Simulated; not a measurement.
# Into the molecule: meta-phenylene, amine ends, between Au electrodes

The density of states of meta-phenylene, amine ends, between Au electrodes, layer by layer along the current (PBE). Dotted lines bound the molecule, the dashed one is the Fermi level; the scale's end colour stands for higher values too. Spin–orbit coupling is left out.

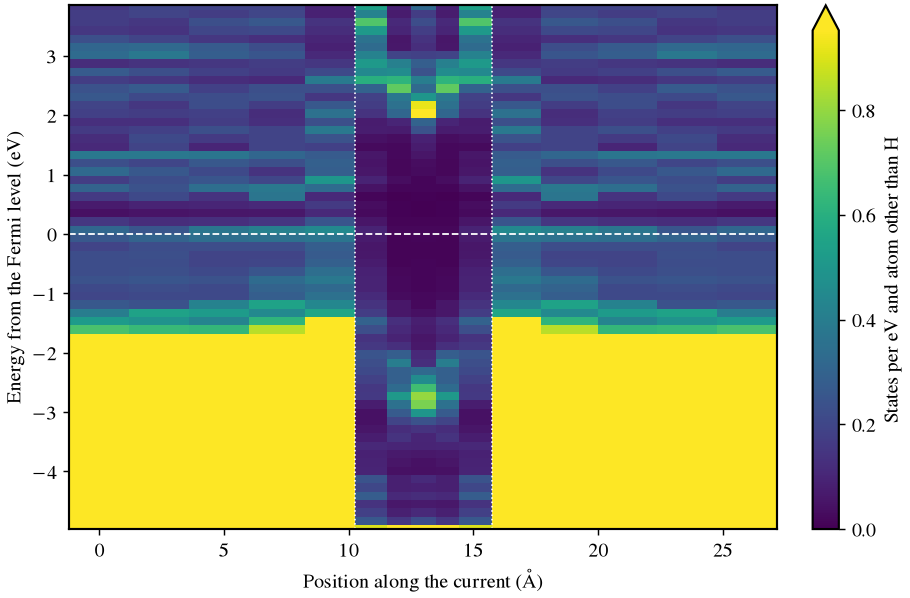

Within 0.15 eV of the Fermi level the electrodes' full layers have about 0.32 states per eV and atom. In the molecule's layers it is about 0.080 (N) and about 0.013 (C), counted for each atom other than hydrogen. How many electrons get through, the map alone doesn't tell. Semilocal functionals put a molecule's levels too close to the Fermi level, which as a rule makes such junctions conduct too well.

Values given without a source come from calculations.

Run time: 9.2 min on 1 × NVIDIA GB200 (shared by up to 2 runs) with 16 threads of Arm Neoverse V2, shared host (SCF, transmission and DOS, PBE, H4Au37C3N, 90 atoms, k-mesh 4×4×1, cutoff 420 eV).
